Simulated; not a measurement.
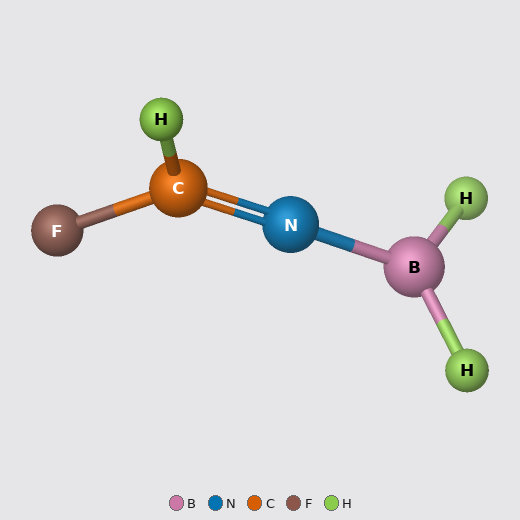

The picture shows the input geometry.

Input file:

```yaml
crystal:
  periodic: [false, false, false]
  atoms:
    - {symbol: B, position_ang: [-0.480509, 1.089814, 0.570995]}
    - {symbol: N, position_ang: [0.018623, -0.008609, -0.066170]}
    - {symbol: C, position_ang: [0.466851, -1.006940, -0.611614]}
    - {symbol: F, position_ang: [0.739970, -2.132138, 0.060493]}
    - {symbol: H, position_ang: [0.284416, 1.897205, 1.009758]}
    - {symbol: H, position_ang: [-1.666268, 1.214316, 0.659632]}
    - {symbol: H, position_ang: [0.698116, -1.121749, -1.668994]}
basis:
  gaussian: {orbitals: def2-SVP}
hamiltonian: {xc: {name: r2SCAN}, dispersion: d4}
md: {timestep: 0.5 fs, n_steps: 30, ensemble: nvt_langevin, temperature: 700, initial_velocities: maxwell_boltzmann, friction: 0.01, seed: 618}
```

Command:

```sh
dft run in.yaml --threads 2 --pin off --events-out ev --progress --plain --max-ram 4352MiB
```

Result (its end):

```
mean field -5960.99147726 eV, -219.0623962843 hartree, gradient 1.4e-5 eV, S^2 0.000000; 1 other end points of the search recorded, 0 dependent functions left out
the calculation of the forces begins
reference -5960.99148536 eV, -219.0623965819 hartree; 15, 15 occupied and 56, 56 virtual orbitals, 806 factors
md step    30: t =    15.00 fs  T =   409.1 K  F+E_penalty+E_count = -5961.01300959 eV  E_kin = 0.370119 eV  (29 SCF iters)
Total energy: -5961.01301769 eV, -219.0631878803 hartree
Atom 0 at    -0.497288     1.038987     0.541980 Å, force     1.772272     0.953876    -0.429599 eV/Å
Atom 1 at     0.006375    -0.043621    -0.134416 Å, force    -1.023680     2.793128     1.376142 eV/Å
Atom 2 at     0.587219    -0.981654    -0.604242 Å, force     0.800254    -3.301869    -0.777578 eV/Å
Atom 3 at     0.742415    -2.132787     0.120223 Å, force     0.279745     0.366784    -0.497007 eV/Å
Atom 4 at     0.335613     1.897412     0.963949 Å, force    -0.775269    -0.937947    -0.067438 eV/Å
Atom 5 at    -1.633570     1.275961     0.469767 Å, force    -1.176122     0.110973     0.232714 eV/Å
Atom 6 at     0.938872    -1.117354    -1.641309 Å, force     0.122801     0.015055     0.162766 eV/Å
Dipole moment:     0.097291    -0.038885    -0.291587 e Å
```

The calculation finished and met its thresholds.

Run time: the calculation behind this (7 atoms in its input) took 48 s of wall time on 2 threads of Arm Neoverse V1. The host was shared, so the time is rough. The program was a development build.
